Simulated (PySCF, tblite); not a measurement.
# CBrF₃: fragmentation of the cation, part 3 of 3

tblite 0.8.0 and PySCF 2.14.0. Atoms count from 0. The steps go on from the part before.

## 18. Geometry optimisation at PBE0-D3(BJ)/def2-SVP

This step treats CBrF₂+, `FC(F)=[Br+]`.

Job settings and geometry (Å):

```
{"job": {"xc": "PBE0", "basis": "def2-SVP", "d3": "d3bj", "grid": 1, "kind": "geom"}, "charge": 1, "multiplicity": 1}
C      0.047456     0.173072     0.270893
F     -0.644146    -0.642425     0.934842
F     -0.567890     1.195743    -0.128623
Br     1.772080    -0.099623    -0.077980
```

The log of the run:

```text
step   0  E = -2810.54469191  max force = 0.012361
step   1  E = -2810.53645311  max force = 0.031692
step   2  E = -2810.54210643  max force = 0.026731
step   3  E = -2810.54354341  max force = 0.017046
step   4  E = -2810.54503724  max force = 0.004481
step   5  E = -2810.54484903  max force = 0.007473
step   6  E = -2810.54503899  max force = 0.002731
step   7  E = -2810.54506768  max force = 0.000477
step   8  E = -2810.54506913  max force = 0.000294
optimisation converged
```

It took 24 s on 1 thread of Arm Neoverse N1, shared host.

Relaxation path: (the energy doesn't fall at every step)

```
step  energy from step 0 (eV)  largest force component (eV/Å)
   0                   0.0000                          0.6356
   1                   0.2242                          1.6297
   2                   0.0704                          1.3746
   3                   0.0313                          0.8765
   4                  -0.0094                          0.2304
   5                  -0.0043                          0.3843
   6                  -0.0094                          0.1404
   7                  -0.0102                          0.0245
   8                  -0.0103                          0.0151
```

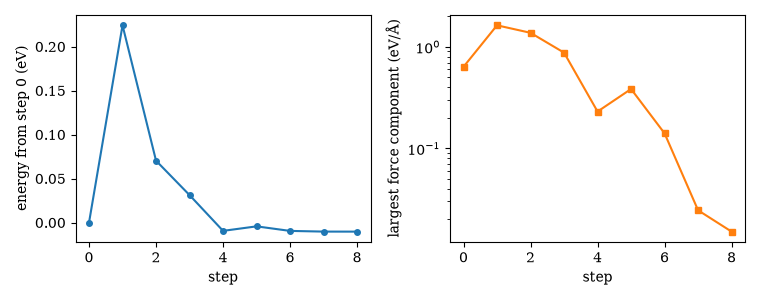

Energy and force, step by step.

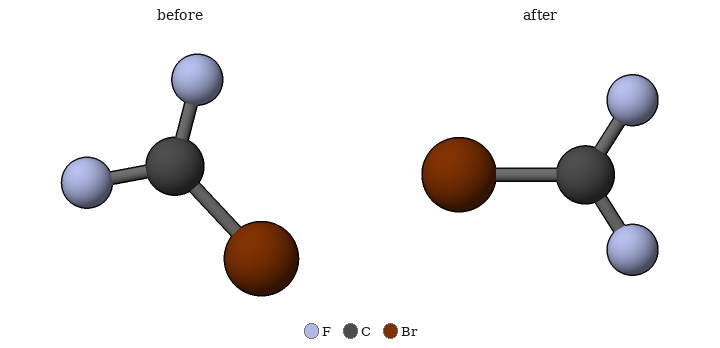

Before and after, at one scale.

Distances of close pairs at the start and the end, largest changes first:

```
  bond  before (Å)  after (Å)  change (Å)
 C0–F1       1.259      1.246      -0.012
 C0–F2       1.259      1.247      -0.012
C0–Br3       1.781      1.775      -0.005
```

The next job starts from the end point, and lists it.

```
                         at the end point                 value
  point group (found at 0.08 Å tolerance)                   C2v
rotational constants (GHz, main isotopes)  11.944, 3.099, 2.461
```

## 19. Single point (CBrF2+): wB97X-D3(BJ)/def2-TZVP

Geometry: PBE0-D3(BJ)/def2-SVP.

Job settings and geometry (Å):

```
{"job": {"kind": "sp", "xc": "wB97X", "basis": "def2-TZVP", "d3": "d3bj", "grid": 2}, "charge": 1, "multiplicity": 1}
C      0.229034     0.216226     0.194382
F     -0.024573     1.325356    -0.314707
F      1.399089    -0.189185     0.050690
Br    -0.996007    -0.725285     1.068966
```

The log of the run:

```text
coarse grid: 23112 points
cycle   1  E = -2811.3690374823  dE =  3.884e-01  |g| = 1.031e+00  |ddm| = 1.897e+00
cycle   2  E = -2811.3468024438  dE =  2.224e-02  |g| = 1.233e+00  |ddm| = 1.230e+00
cycle   3  E = -2811.6051813911  dE = -2.584e-01  |g| = 1.277e-01  |ddm| = 5.895e-01
cycle   4  E = -2811.6066867939  dE = -1.505e-03  |g| = 3.583e-02  |ddm| = 8.003e-02
cycle   5  E = -2811.6068608859  dE = -1.741e-04  |g| = 6.646e-03  |ddm| = 2.676e-02
cycle   6  E = -2811.6068724084  dE = -1.152e-05  |g| = 4.206e-03  |ddm| = 8.599e-03
cycle   7  E = -2811.6068755746  dE = -3.166e-06  |g| = 5.744e-04  |ddm| = 2.584e-03
final grid: 47496 points
cycle   8  E = -2811.6068977515  dE = -2.132e-07  |g| = 2.702e-04  |ddm| = 8.327e-04
cycle   9  E = -2811.6068977781  dE = -2.661e-08  |g| = 1.988e-04  |ddm| = 3.129e-04
cycle  10  E = -2811.6068977845  dE = -6.375e-09  |g| = 6.341e-05  |ddm| = 1.062e-04
converged SCF energy = -2811.6068977845
```

Run time: 5.7 s. Hardware: 1 thread of Arm Neoverse N1, shared host; peak memory 0.52 GiB.

## 20. Optimising the geometry with GFN2-xTB

This step treats CF₂+ (doublet), labelled `F[C]=[F+]` (the label fixes atoms and charge, not where charge and spin sit).

Job settings and geometry (Å):

```
{"job": {"kind": "relax", "xc": "GFN2-xTB", "basis": "xTB"}, "charge": 1, "multiplicity": 2}
C     -0.429000     0.011800    -0.029600
F     -0.481500    -0.430700     1.092000
F     -0.385500     1.225700    -0.192700
```

The log of the run:

```text
step      E/eV     max force
  0    -295.42347    1.523
  1    -295.45106    1.328
  2    -295.48024    0.685
  3    -295.49013    0.208
  4    -295.49052    0.071
  5    -295.49056    0.001
```

Relaxation path:

```
step  energy from step 0 (eV)  largest force (eV/Å)
   0                   0.0000                1.5226
   1                  -0.0276                1.3278
   2                  -0.0568                0.6848
   3                  -0.0667                0.2078
   4                  -0.0670                0.0707
   5                  -0.0671                0.0014
```

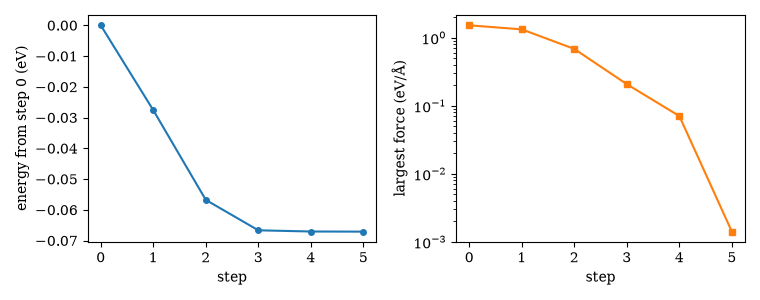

Energy and force, step by step.

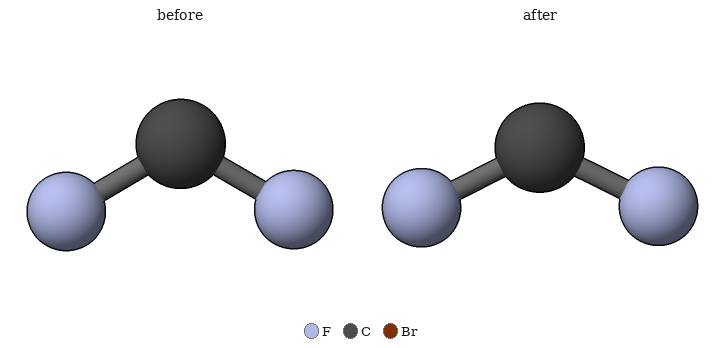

Before and after, at one scale.

Distances of close pairs at the start and the end, largest changes first:

```
 bond  before (Å)  after (Å)  change (Å)
C0–F1       1.207      1.222      +0.015
C0–F2       1.226      1.222      -0.003
```

The final coordinates are the input of the step that follows.

## 21. Vibrational analysis with GFN2-xTB

Job settings and geometry (Å):

```
{"job": {"kind": "ir", "xc": "GFN2-xTB", "basis": "xTB"}, "charge": 1, "multiplicity": 2}
C     -0.429033     0.044556     0.002036
F     -0.483516    -0.479999     1.104621
F     -0.383412     1.242281    -0.237031
```

The log of the run:

```text
mode    cm-1     km/mol
  1     526.4     19.52
  2    1353.3     13.86
  3    1710.0    373.91
ZPE 21.471  H(298)-E 31.955  G(298)-E -41.066 kJ/mol  S 244.91 J/(mol K)
```

The strongest bands and the atoms that carry them (share of the mass-weighted mode):

```
cm⁻¹  km/mol                      atoms
 526    19.5  F2 34 %, F1 34 %, C0 31 %
1353    13.9  C0 45 %, F1 28 %, F2 28 %
1710   373.9  C0 72 %, F2 14 %, F1 14 %
```

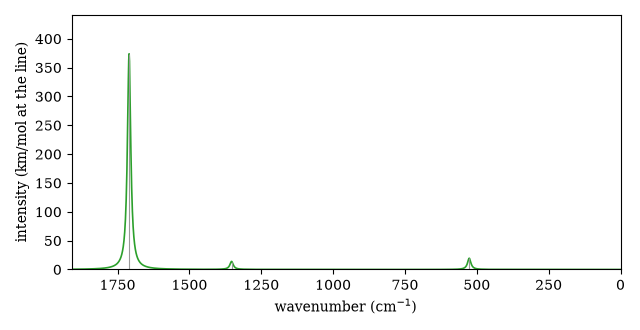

The infrared spectrum from these modes, unscaled. Lines are broadened to a width of 14 cm⁻¹ (Lorentzian).

## 22. Relaxing the molecule at PBE0-D3(BJ)/def2-SVP

This step treats CF₂+ (doublet), labelled `F[C]=[F+]` (the label fixes atoms and charge, not where charge and spin sit).

Job settings and geometry (Å):

```
{"job": {"xc": "PBE0", "basis": "def2-SVP", "d3": "d3bj", "grid": 1, "kind": "geom"}, "charge": 1, "multiplicity": 2}
C     -0.429033     0.044556     0.002036
F     -0.483516    -0.479999     1.104621
F     -0.383412     1.242281    -0.237031
```

The log of the run:

```text
step   0  E = -236.87498258  max force = 0.015105
step   1  E = -236.87552964  max force = 0.003922
step   2  E = -236.87558639  max force = 0.000444
step   3  E = -236.87558766  max force = 0.000156
optimisation converged
```

Wall time 3.8 s (1 thread of Arm Neoverse N1, shared host).

Along the way:

```
step  energy from step 0 (eV)  largest force component (eV/Å)
   0                   0.0000                          0.7767
   1                  -0.0149                          0.2017
   2                  -0.0164                          0.0228
   3                  -0.0165                          0.0080
```

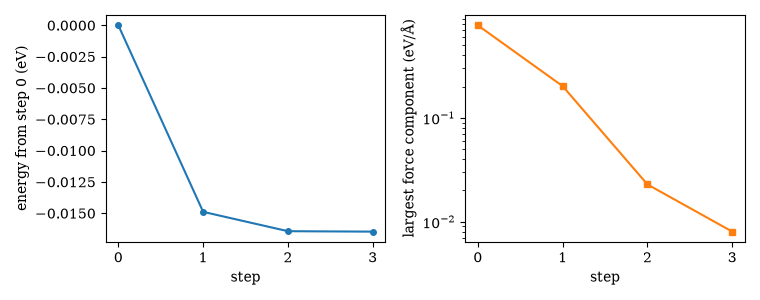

Energy and force, step by step.

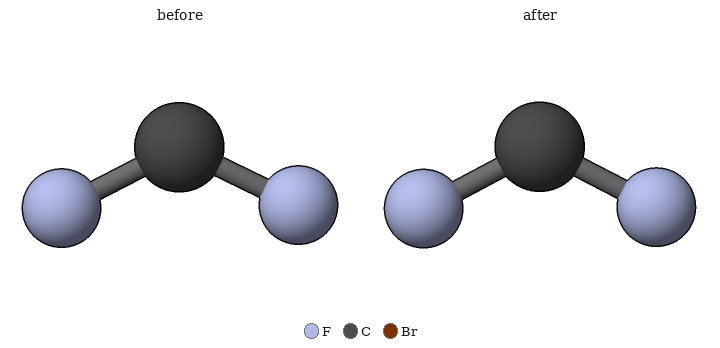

The geometry before (left) and after (right).

Close pairs (by a distance rule), those that changed most:

```
 bond  before (Å)  after (Å)  change (Å)
C0–F1       1.222      1.212      -0.010
C0–F2       1.222      1.212      -0.010
```

The end geometry stands in the next job.

```
                         at the end point                  value
  point group (found at 0.08 Å tolerance)                    C2v
rotational constants (GHz, main isotopes)  174.4, 11.548, 10.831
                                     ⟨S²⟩                  0.753
```

## 23. Single point (CF2+ (doublet)): wB97X-D3(BJ)/def2-TZVP

Geometry: PBE0-D3(BJ)/def2-SVP.

Job settings and geometry (Å):

```
{"job": {"kind": "sp", "xc": "wB97X", "basis": "def2-TZVP", "d3": "d3bj", "grid": 2}, "charge": 1, "multiplicity": 2}
C     -0.430117     0.035987    -0.004983
F     -0.480333    -0.456038     1.101717
F     -0.385511     1.226889    -0.227108
```

The log of the run:

```text
coarse grid: 3264 points
cycle   1  E = -237.2639938992  dE =  1.167e+00  |g| = 5.629e-01  |ddm| = 1.218e+00
cycle   2  E = -237.3161064432  dE = -5.211e-02  |g| = 5.592e-01  |ddm| = 7.159e-01
cycle   3  E = -237.4083525128  dE = -9.225e-02  |g| = 1.149e-01  |ddm| = 2.393e-01
cycle   4  E = -237.4116964061  dE = -3.344e-03  |g| = 1.341e-02  |ddm| = 4.979e-02
cycle   5  E = -237.4119826302  dE = -2.862e-04  |g| = 4.456e-03  |ddm| = 3.301e-02
cycle   6  E = -237.4120228040  dE = -4.017e-05  |g| = 1.365e-03  |ddm| = 1.063e-02
cycle   7  E = -237.4120261649  dE = -3.361e-06  |g| = 3.488e-04  |ddm| = 2.749e-03
final grid: 34416 points
cycle   8  E = -237.4139316492  dE = -3.240e-05  |g| = 6.342e-03  |ddm| = 1.108e-02
cycle   9  E = -237.4139288022  dE =  2.847e-06  |g| = 7.201e-03  |ddm| = 4.544e-03
cycle  10  E = -237.4139420971  dE = -1.329e-05  |g| = 2.841e-04  |ddm| = 2.425e-03
cycle  11  E = -237.4139421695  dE = -7.234e-08  |g| = 1.375e-04  |ddm| = 2.829e-04
cycle  12  E = -237.4139421896  dE = -2.016e-08  |g| = 3.297e-05  |ddm| = 1.942e-04
cycle  13  E = -237.4139421915  dE = -1.903e-09  |g| = 1.498e-05  |ddm| = 6.747e-05
converged SCF energy = -237.4139421915
```

Run time: 3 s. Hardware: 1 thread of Arm Neoverse N1, shared host.

## 24. Fragmentation of the cation: wB97X-D3(BJ)/def2-TZVP

This step combines the energies above: geometries from PBE0-D3(BJ)/def2-SVP, zero-point and thermal terms from GFN2-xTB.

Job settings and geometry (Å):

```
{"job": {"kind": "ms", "cap": 8, "geom": {"xc": "PBE0", "basis": "def2-SVP", "d3": "d3bj", "grid": 1}, "level": {"xc": "wB97X", "basis": "def2-TZVP", "d3": "d3bj"}}, "charge": 0, "multiplicity": 1}
F     -0.569788    -0.611515    -1.079211
C     -0.112055     0.004737    -0.008374
F     -0.595871    -0.587594     1.064391
F     -0.522703     1.256287    -0.026904
Br     1.817660    -0.056209     0.015727
```

Output (the driver's rows laid out field by field):

```text
fragmentation thresholds of the radical cation, wB97X-D3(BJ)/def2-TZVP // PBE0-D3(BJ)/def2-SVP

row 1
  mz                      69
  route                   bond cut
  ion                     formula CF3, charge 1, multiplicity 1, smiles FC(F)=[F+], kept yes, pieces 1, point_group D3h
  lost                    formula Br, charge 0, multiplicity 2, smiles [Br], kept yes, pieces 1
  threshold_ev            12.1976
  electronic_ev           12.1934
  enthalpy                1179.41

row 2
  mz                      129
  route                   bond cut
  ion                     formula CBrF2, charge 1, multiplicity 1, smiles FC(F)=[Br+], kept yes, pieces 1, point_group C2v
  lost                    formula F, charge 0, multiplicity 2, smiles [F], kept yes, pieces 1
  threshold_ev            13.5941
  electronic_ev           13.6612
  enthalpy                1315.33

row 3
  mz                      50
  route                   bond cut
  ion                     formula CF2, charge 1, multiplicity 2, smiles F[C]=[F+], kept yes, pieces 1, point_group C2v
  lost                    formula Br, charge 0, multiplicity 2, smiles [Br], kept yes, pieces 1; formula F, charge 0, multiplicity 2, smiles [F], kept yes, pieces 1
  from_mz                 69
  threshold_ev            18.1737
  electronic_ev           18.3029
  enthalpy                1761.09
```

Wall time 3.2 min (1 thread of Arm Neoverse N1, shared host).

Some single points behind these values are not shown above.

From this job:

```
            quantity     value
 vertical ionisation  11.98 eV
adiabatic ionisation  11.61 eV
```

Thresholds above the neutral molecule, for the routes that were computed (an m/z can be reached lower by another route):

```
m/z          ion        lost     route     eV
 69   FC(F)=[F+]        [Br]  bond cut  12.20
129  FC(F)=[Br+]         [F]  bond cut  13.59
 50    F[C]=[F+]  [Br] + [F]  bond cut  18.17
```

## 25. What came out

The summary covers parts 1 to 3.

| quantity | value |
| --- | --- |
| strongest single infrared mode (GFN2-xTB) | 1120 cm⁻¹, 326 km/mol |
| zero-point energy (GFN2-xTB) | 8.1 kcal/mol |
| point group | C3v |
| rotational constants (main isotopes) | 5.79, 2.10, 2.10 GHz |
| vertical ionisation (step 24, wB97X-D3(BJ)/def2-TZVP) | 11.98 eV |
| adiabatic ionisation (step 24, wB97X-D3(BJ)/def2-TZVP) | 11.61 eV |
| lowest fragment | m/z 69 at 12.20 eV |

No mode is imaginary among the 9: a minimum at this level. Unscaled tight-binding wavenumbers are off by several per cent, some by more. Its intensities can rank the bands wrongly. With PBE0/def2-SVP, its start was all but relaxed already: 2 steps gained 1.1 meV. Steps that list no spin-orbit terms leave them out, which matters at and beside the heavy atoms. At wB97X-D3(BJ)/def2-TZVP the lowest of the channels listed gives m/z 69; these are thermochemical thresholds for the fragments as drawn, without barriers or kinetic shifts, and lower isomers or channels can be missing.
